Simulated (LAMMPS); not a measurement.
# Quenching a melt: 62P₂O₅–24BaO–14Al₂O₃ (mol %) glass

160 atoms are held at 4000 K as a melt and then, over the shaded 370 ps, cooled to 300 K at 10 K/ps at fixed volume, with the pair potential of Pedone and co-workers (2006) in LAMMPS; after 10 ps more at zero pressure the cell has 2.91 g/cm³. Dots are single snapshots, and so few atoms make the temperature jump about.

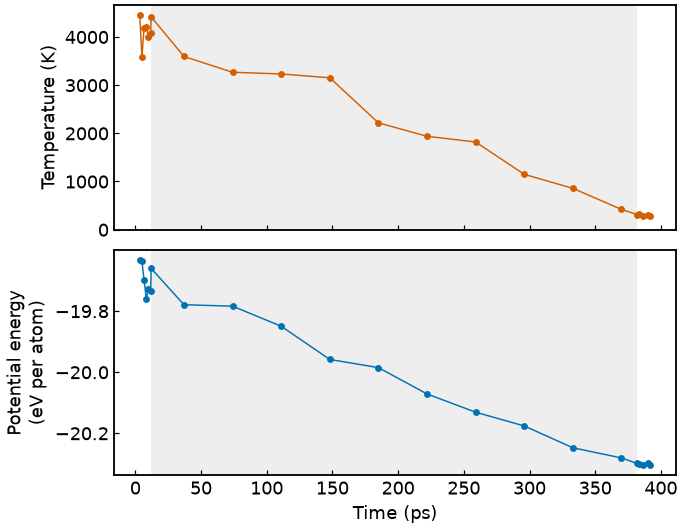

From the melt to the end the potential energy falls by 0.60 eV per atom. Atoms that swing about fixed places lose 3/2 k_B of it for each kelvin, 0.49 eV from the mean 4081 K of the melt to 295 K; the other 0.11 eV goes with the change of structure, and with the wider swings of a melt. 10 K/ps is 1 × 10¹³ K/s, many orders of magnitude faster than glass is made in practice.

Unless a measurement is named, the values are calculated.

Cost of the run (LAMMPS, preparing the cell, Ba7Al8P36O109, 160 atoms): 2.3 min of wall time on 1 thread of Intel Xeon Platinum 8488C (Sapphire Rapids), shared host.
